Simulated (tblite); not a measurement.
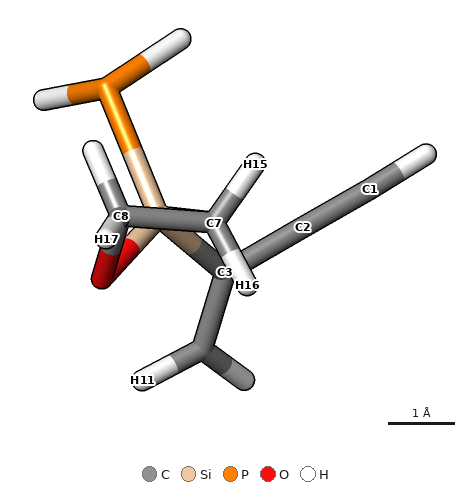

Fig. 1: The starting structure (stick view, seen at a tilt; atoms are numbered from 1 in the order of the input). Bond lengths as drawn: C–C 1.23 to 1.49 Å, C–H 1.06 to 1.12 Å, C–O 1.41 Å, C–Si 1.85 to 1.86 Å, H–P 1.47 to 1.48 Å, O–Si 1.68 Å and P–Si 2.19 Å.

## Geometry relaxation, with input and output: C₆H₉OPSi (part 1 of 4)

C₆H₉OPSi, computed with GFN2-xTB geometry optimisation, gas phase (tblite 0.8.0).

It belongs to a series of runs on one base structure; here: H on C replaced by ethynyl.

## Input
```
{"job": {"kind": "relax", "xc": "GFN2-xTB", "basis": "xTB"}, "charge": 0, "multiplicity": 1}
C      2.223800    -0.434500     2.374700
C      1.831000    -0.357900     1.209800
C      1.405000    -0.261300    -0.155700
C      2.209100    -0.549200    -1.179200
Si    -0.333800     0.304500    -0.407900
P     -0.837700     2.294900     0.345100
C     -1.516600    -1.050200     0.064300
C     -2.322900    -0.306100    -0.947100
O     -1.162200    -0.275900    -1.751600
H      2.533300    -0.477200     3.388500
H      1.826400    -0.463000    -2.198600
H      3.230700    -0.893000    -0.978300
H     -0.281700     2.360900     1.719700
H     -0.072800     3.279900    -0.426100
H     -1.788700    -0.917900     1.129600
H     -1.183600    -2.068200    -0.213900
H     -3.165200    -0.878400    -1.405400
H     -2.602700     0.699100    -0.579500
```

The first line tells a small driver script what to run in tblite; the rest is the geometry in Å.

Run on 1 CPU thread, shared host.

Launched with:
```bash
OMP_NUM_THREADS=1 python <driver script> task.json out
```

## Output
```
step      E/eV     max force
  0    -695.67948    4.762
  1    -696.21830    6.014
  2    -696.43392    5.396
  3    -696.87399    1.738
  4    -697.03970    1.018
  5    -697.20369    1.799
  6    -697.32471    1.056
  7    -697.41247    0.823
  8    -697.46857    0.634
  9    -697.51358    0.580
 10    -697.55419    0.563
 11    -697.58325    0.528
 12    -697.61182    0.501
 13    -697.63728    0.438
 14    -697.65888    0.404
 15    -697.67392    0.300
 16    -697.68443    0.259
 17    -697.69518    0.283
 18    -697.70927    0.376
 19    -697.72656    0.382
 20    -697.74462    0.371
 21    -697.76048    0.318
 22    -697.77345    0.245
 23    -697.78413    0.305
 24    -697.79357    0.231
 25    -697.80193    0.215
 26    -697.80987    0.232
 27    -697.81844    0.279
 28    -697.82780    0.286
 29    -697.83794    0.255
 30    -697.84901    0.515
 31    -697.86412    0.530
 32    -697.88585    0.402
 33    -697.91367    0.212
 34    -697.92195    0.197
 35    -697.93118    0.194
 36    -697.93643    0.211
 37    -697.94055    0.261
 38    -697.94488    0.218
 39    -697.94809    0.137
 40    -697.95168    0.099
 41    -697.95305    0.101
 42    -697.95533    0.081
 43    -697.95638    0.077
 44    -697.95725    0.067
 45    -697.95789    0.062
 46    -697.95863    0.079
 47    -697.95938    0.077
 48    -697.96013    0.072
 49    -697.96079    0.062
 50    -697.96137    0.063
 51    -697.96193    0.062
 52    -697.96251    0.068
 53    -697.96310    0.056
 54    -697.96361    0.047
 55    -697.96403    0.047
 56    -697.96443    0.051
 57    -697.96491    0.058
 58    -697.96554    0.060
 59    -697.96624    0.070
 60    -697.96689    0.065
 61    -697.96750    0.058
 62    -697.96814    0.050
 63    -697.96868    0.051
 64    -697.96914    0.041
 65    -697.96944    0.038
 66    -697.96972    0.033
 67    -697.97007    0.041
 68    -697.97045    0.043
 69    -697.97076    0.039
 70    -697.97101    0.039
 71    -697.97130    0.043
 72    -697.97172    0.048
 73    -697.97220    0.046
 74    -697.97255    0.030
 75    -697.97274    0.039
 76    -697.97289    0.044
 77    -697.97310    0.040
 78    -697.97338    0.037
 79    -697.97361    0.032
 80    -697.97374    0.023
 81    -697.97381    0.021
 82    -697.97390    0.026
 83    -697.97403    0.027
 84    -697.97418    0.028
 85    -697.97430    0.025
 86    -697.97440    0.026
 87    -697.97451    0.034
 88    -697.97467    0.037
 89    -697.97485    0.040
 90    -697.97499    0.028
 91    -697.97506    0.015
 92    -697.97510    0.013
 93    -697.97512    0.014
 94    -697.97516    0.015
 95    -697.97518    0.011
 96    -697.97521    0.012
 97    -697.97523    0.012
 98    -697.97527    0.015
 99    -697.97533    0.029
100    -697.97541    0.034
101    -697.97550    0.032
102    -697.97558    0.025
103    -697.97569    0.035
104    -697.97583    0.050
105    -697.97606    0.081
106    -697.97632    0.049
107    -697.97649    0.120
108    -697.97670    0.038
109    -697.97690    0.066
110    -697.97709    0.085
111    -697.97736    0.066
112    -697.97756    0.031
113    -697.97768    0.022
114    -697.97777    0.036
115    -697.97788    0.042
116    -697.97805    0.034
117    -697.97825    0.028
118    -697.97840    0.029
119    -697.97850    0.030
120    -697.97859    0.034
121    -697.97870    0.032
122    -697.97893    0.026
123    -697.97919    0.036
124    -697.97942    0.037
125    -697.97962    0.030
126    -697.97982    0.031
127    -697.98001    0.028
128    -697.98018    0.039
129    -697.98038    0.036
130    -697.98059    0.036
131    -697.98083    0.040
132    -697.98102    0.036
133    -697.98125    0.033
134    -697.98146    0.033
135    -697.98171    0.040
136    -697.98197    0.044
137    -697.98223    0.040
138    -697.98246    0.033
139    -697.98263    0.031
140    -697.98281    0.033
141    -697.98305    0.035
142    -697.98331    0.041
143    -697.98355    0.036
144    -697.98372    0.031
145    -697.98381    0.035
146    -697.98389    0.021
147    -697.98394    0.019
148    -697.98399    0.015
149    -697.98401    0.013
150    -697.98403    0.011
151    -697.98404    0.007
```

## Trajectory as extended XYZ (Å, eV, eV/Å), 44 of the 152 frames kept, from step=0 to step=151
```
18
Properties=species:S:1:pos:R:3:forces:R:3 step=0 energy=-695.67948
C     2.2238   -0.4345    2.3747   -0.9280   0.2360  -2.5320
C     1.8310   -0.3579    1.2098    0.8710  -0.0900   1.9720
C     1.4050   -0.2613   -0.1557    1.2330  -0.2200   0.5210
C     2.2091   -0.5492   -1.1792    0.3670  -0.1640   0.0780
Si   -0.3338    0.3045   -0.4079    1.7470  -1.0600  -0.6320
P    -0.8377    2.2949    0.3451   -0.6870   1.8500   0.7570
C    -1.5166   -1.0502    0.0643   -0.7800  -0.2040   4.6930
C    -2.3229   -0.3061   -0.9471   -0.6550  -1.9880  -0.1980
O    -1.1622   -0.2759   -1.7516    0.2540   3.0430  -3.0410
H     2.5333   -0.4772    3.3885   -0.1330  -0.0170  -0.4550
H     1.8264   -0.4630   -2.1986    0.4330  -0.0960   0.5030
H     3.2307   -0.8930   -0.9783   -0.4780   0.1430  -0.4330
H    -0.2817    2.3609    1.7197    0.0870  -0.1170  -1.6710
H    -0.0728    3.2799   -0.4261   -0.0600  -1.0850   0.9370
H    -1.7887   -0.9179    1.1296   -0.6870  -1.0430  -0.2890
H    -1.1836   -2.0682   -0.2139   -0.6180   0.7910   0.2270
H    -3.1652   -0.8784   -1.4054    0.6050   0.6490   0.0310
H    -2.6027    0.6991   -0.5795   -0.5700  -0.6290  -0.4690
18
Properties=species:S:1:pos:R:3:forces:R:3 step=4 energy=-697.03970
C     2.2114   -0.4277    2.3519    0.2740  -0.0160   0.9320
C     1.8560   -0.3574    1.2152   -0.0110   0.0580  -1.0160
C     1.4687   -0.2694   -0.1343   -0.0270   0.0760  -0.2100
C     2.2353   -0.5597   -1.1754    0.2050  -0.0440   0.1730
Si   -0.2834    0.2597   -0.4450    0.0780   0.6050   0.2310
P    -0.8967    2.3600    0.3682   -0.5400  -0.5140  -0.3440
C    -1.5212   -1.0305    0.1673   -0.1040   0.3040   0.4980
C    -2.3020   -0.3604   -0.9422   -0.3130   0.1220  -0.3290
O    -1.1792   -0.1013   -1.8263   -0.2090   0.6650   0.5520
H     2.5216   -0.4782    3.3539   -0.0430  -0.0170  -0.0180
H     1.8528   -0.4688   -2.1725    0.1170  -0.0260  -0.1020
H     3.2320   -0.8948   -1.0086    0.5550  -0.1940  -0.2250
H    -0.2624    2.3586    1.6131    0.3490   0.0300  -0.5040
H    -0.0637    3.2134   -0.3601    0.2610  -0.3340   0.4170
H    -1.8652   -0.9769    1.1979   -0.3550  -0.3050  -0.3370
H    -1.2266   -2.0215   -0.1761   -0.2030   0.0140   0.4300
H    -3.1434   -0.8680   -1.4229    0.4820  -0.2050  -0.1780
H    -2.6428    0.6291   -0.6156   -0.5160  -0.2180   0.0290
18
Properties=species:S:1:pos:R:3:forces:R:3 step=7 energy=-697.41247
C     2.2056   -0.4193    2.3531    0.0490   0.0170   0.0240
C     1.9025   -0.3552    1.1925   -0.0160   0.0670  -0.1600
C     1.4965   -0.2618   -0.1579    0.0060   0.0790   0.3290
C     2.2844   -0.5737   -1.1726    0.3360  -0.0930  -0.4860
Si   -0.2731    0.3144   -0.4221   -0.0220  -0.0850   0.5460
P    -0.9838    2.3257    0.3367    0.4560   0.2390   0.1660
C    -1.5309   -0.9805    0.2095   -0.2730  -0.1980  -0.0740
C    -2.3028   -0.3542   -0.9520   -0.3090   0.1300   0.3070
O    -1.2131    0.0648   -1.7767    0.1950  -0.1520  -0.0040
H     2.5158   -0.4820    3.3544   -0.0380  -0.0060  -0.0300
H     1.8875   -0.4768   -2.1699    0.2330  -0.0690  -0.0680
H     3.3029   -0.9207   -1.0533   -0.1470   0.0300  -0.0200
H    -0.2109    2.3582    1.4924   -0.1610  -0.1710   0.0120
H    -0.0285    3.1332   -0.2751   -0.1190  -0.1380  -0.1720
H    -1.9620   -1.0334    1.2175   -0.0680   0.3520  -0.5360
H    -1.2715   -1.9944   -0.0934    0.1630   0.0290   0.1130
H    -3.0787   -0.9106   -1.4717    0.3990  -0.3600  -0.2660
H    -2.7486    0.5726   -0.6229   -0.6840   0.3280   0.3200
18
Properties=species:S:1:pos:R:3:forces:R:3 step=11 energy=-697.58325
C     2.2114   -0.4128    2.3459    0.0450   0.0080  -0.0040
C     1.9281   -0.3458    1.1804    0.1040   0.0050  -0.1030
C     1.5264   -0.2557   -0.1692   -0.1440   0.0260   0.0020
C     2.3110   -0.5753   -1.1938   -0.0100   0.0150  -0.0530
Si   -0.2754    0.3085   -0.3450   -0.0050   0.0230  -0.1030
P    -0.9707    2.3413    0.3481   -0.0250  -0.0870   0.0540
C    -1.5674   -0.9757    0.2010   -0.1130   0.0060   0.2580
C    -2.3388   -0.3261   -0.9356    0.1610  -0.1130  -0.2000
O    -1.2132    0.1059   -1.7229   -0.1140   0.2300   0.1130
H     2.5067   -0.4840    3.3500   -0.0240   0.0070   0.0120
H     1.9342   -0.4902   -2.1965    0.0550  -0.0170  -0.0920
H     3.3220   -0.9304   -1.0709   -0.0010   0.0240   0.0430
H    -0.2045    2.3332    1.4798    0.0990   0.0110   0.4340
H    -0.0158    3.0955   -0.2880    0.1570   0.0760  -0.2760
H    -2.0281   -0.9951    1.1723   -0.2330   0.1540   0.2520
H    -1.2624   -1.9873   -0.0540   -0.0650   0.0210  -0.1000
H    -2.9874   -0.9735   -1.5266    0.0690   0.0980  -0.0400
H    -2.8848    0.5738   -0.5866    0.0420  -0.4880  -0.1960
18
Properties=species:S:1:pos:R:3:forces:R:3 step=14 energy=-697.65888
C     2.2203   -0.4066    2.3337    0.0560  -0.0060   0.0780
C     1.9624   -0.3389    1.1630   -0.0360  -0.0030  -0.1970
C     1.5381   -0.2522   -0.1820   -0.1100  -0.0320  -0.0650
C     2.3227   -0.5729   -1.2095   -0.0160  -0.0100  -0.0230
Si   -0.2776    0.2999   -0.3106   -0.1200   0.3340   0.1130
P    -0.9564    2.3532    0.3735    0.3760  -0.1080   0.1010
C    -1.6025   -0.9670    0.2284    0.0210   0.0530   0.0760
C    -2.3378   -0.3327   -0.9453   -0.0430  -0.2290   0.0470
O    -1.2284    0.1808   -1.6807    0.0650  -0.0010  -0.0800
H     2.4957   -0.4840    3.3432    0.0110   0.0180  -0.0050
H     1.9747   -0.5019   -2.2252   -0.0650   0.0150   0.0110
H     3.3323   -0.9315   -1.0772    0.0060   0.0650   0.0730
H    -0.1886    2.3201    1.5231    0.0150   0.1580   0.0860
H     0.0105    3.0714   -0.3288   -0.0690  -0.1100   0.0820
H    -2.1131   -0.9520    1.1895    0.1030  -0.0150  -0.1880
H    -1.2735   -1.9726   -0.0350   -0.2070   0.0410   0.1820
H    -2.9165   -1.0021   -1.5737   -0.0440  -0.0780  -0.1270
H    -2.9712    0.4952   -0.5982    0.0580  -0.0920  -0.1620
18
Properties=species:S:1:pos:R:3:forces:R:3 step=18 energy=-697.70927
C     2.2321   -0.4026    2.3130   -0.0190   0.0030  -0.0940
C     1.9758   -0.3373    1.1393   -0.1020  -0.0200   0.0740
C     1.5234   -0.2554   -0.1995   -0.0130   0.0190   0.0360
C     2.3185   -0.5705   -1.2221   -0.0540   0.0180   0.0210
Si   -0.2933    0.3275   -0.2768    0.0700  -0.2580  -0.1400
P    -0.8945    2.3563    0.4229   -0.3290   0.1350   0.1230
C    -1.6158   -0.9505    0.2410   -0.0700  -0.0670  -0.1030
C    -2.3395   -0.3686   -0.9606    0.0250   0.1470  -0.1870
O    -1.2314    0.2155   -1.6580    0.0060  -0.0710   0.0010
H     2.4914   -0.4784    3.3290    0.0380   0.0240  -0.0930
H     1.9854   -0.5066   -2.2433   -0.0660   0.0050   0.0210
H     3.3318   -0.9138   -1.0634   -0.0590   0.0600   0.0000
H    -0.1612    2.3505    1.5864    0.2650   0.1450   0.0520
H     0.0279    3.0416   -0.3438    0.1870   0.0270   0.1260
H    -2.1527   -0.9190    1.1773   -0.0350   0.0650   0.1010
H    -1.3149   -1.9657    0.0181    0.0860  -0.1630   0.1280
H    -2.8732   -1.0441   -1.6283    0.1160  -0.1200   0.0410
H    -3.0185    0.4272   -0.6428   -0.0450   0.0490  -0.1070
18
Properties=species:S:1:pos:R:3:forces:R:3 step=21 energy=-697.76048
C     2.2445   -0.3985    2.2792   -0.0090  -0.0040   0.1490
C     1.9616   -0.3397    1.1154   -0.0860   0.0160  -0.0370
C     1.5019   -0.2585   -0.2138   -0.0940   0.0550  -0.0210
C     2.3019   -0.5650   -1.2318   -0.0030   0.0490  -0.0250
Si   -0.3051    0.3285   -0.2570   -0.1990   0.0040  -0.0090
P    -0.8605    2.3835    0.5089   -0.0040  -0.1130  -0.0550
C    -1.6389   -0.9442    0.2360   -0.2330  -0.1880   0.1080
C    -2.3404   -0.3985   -1.0052    0.0630  -0.0110   0.0360
O    -1.2290    0.2357   -1.6478   -0.0130   0.0000  -0.0750
H     2.4964   -0.4661    3.2921    0.1140   0.0000   0.1050
H     1.9766   -0.5091   -2.2542   -0.0490   0.0030  -0.0330
H     3.3181   -0.8774   -1.0453    0.0150  -0.0200  -0.0970
H    -0.0792    2.4251    1.6542    0.1550  -0.0170  -0.1480
H     0.0727    3.0020   -0.3149    0.0350   0.0540   0.1940
H    -2.1899   -0.8752    1.1645   -0.1090   0.2270   0.0590
H    -1.3586   -1.9845    0.1183    0.1530  -0.0510  -0.1440
H    -2.8068   -1.1195   -1.6866    0.2020   0.0880   0.1460
H    -3.0740    0.3675   -0.7237    0.0620  -0.0950  -0.1540
18
Properties=species:S:1:pos:R:3:forces:R:3 step=25 energy=-697.80193
C     2.2475   -0.3938    2.2670   -0.0380   0.0080  -0.0090
C     1.9453   -0.3359    1.1052   -0.0260   0.0330   0.0900
C     1.4772   -0.2520   -0.2269    0.0230  -0.0300   0.0950
C     2.2884   -0.5505   -1.2431   -0.0900   0.0290   0.0360
Si   -0.3414    0.3259   -0.2302    0.1480  -0.0180   0.0380
P    -0.8289    2.3861    0.5654    0.0690   0.0070   0.0000
C    -1.6858   -0.9533    0.2508    0.1370   0.1650  -0.0050
C    -2.3336   -0.4257   -1.0278   -0.0180  -0.0750  -0.0050
O    -1.2360    0.2639   -1.6347   -0.0160  -0.0920   0.1190
H     2.5203   -0.4574    3.2792    0.0550   0.0030  -0.0570
H     1.9694   -0.5114   -2.2706   -0.0590   0.0410   0.0460
H     3.3112   -0.8555   -1.0569   -0.1190   0.0330  -0.0660
H     0.0085    2.4640    1.6672    0.0490  -0.1790  -0.0470
H     0.1129    2.9773   -0.2601   -0.0120   0.0900  -0.0140
H    -2.2566   -0.8035    1.1625   -0.0230  -0.0490  -0.1200
H    -1.3733   -1.9946    0.1721   -0.1130   0.1700  -0.0050
H    -2.7092   -1.1739   -1.7208    0.0130  -0.1060  -0.0550
H    -3.1246    0.2964   -0.8099    0.0220  -0.0300  -0.0400
18
Properties=species:S:1:pos:R:3:forces:R:3 step=28 energy=-697.82780
C     2.2471   -0.3883    2.2589    0.0170   0.0110   0.0630
C     1.9265   -0.3265    1.1036    0.0710  -0.0170  -0.0050
C     1.4518   -0.2519   -0.2245    0.0280  -0.0050   0.0420
C     2.2572   -0.5318   -1.2495   -0.0200  -0.0360   0.0090
Si   -0.3555    0.3297   -0.1963    0.0500   0.0240  -0.1170
P    -0.7708    2.3877    0.6222   -0.1750   0.1010  -0.0190
C    -1.7094   -0.9326    0.2648   -0.1350   0.0240  -0.0650
C    -2.3286   -0.4712   -1.0505    0.0750   0.1240  -0.1280
O    -1.2414    0.2708   -1.6051    0.1070   0.0530  -0.1040
H     2.5528   -0.4483    3.2597    0.0370   0.0010   0.0290
H     1.9480   -0.5046   -2.2798   -0.1710   0.0870   0.0620
H     3.2822   -0.8265   -1.0744   -0.0120   0.0090   0.0000
H     0.0981    2.4678    1.6883    0.1340  -0.2360   0.0900
H     0.1463    2.9737   -0.2220    0.0590   0.1220  -0.1350
H    -2.3209   -0.7403    1.1370   -0.0340  -0.1040   0.0390
H    -1.4112   -1.9737    0.2220   -0.0100  -0.0120   0.1210
H    -2.6175   -1.2434   -1.7635    0.0280  -0.0950   0.1000
H    -3.1635    0.2156   -0.9026   -0.0490  -0.0490   0.0170
```

The GFN2-xTB geometry optimisation behind this (18 atoms in its input) took 2.5 s (wall time) on one thread of Intel Xeon Platinum 8259CL, with a peak memory of 0.18 GiB. The machine was shared with other jobs.
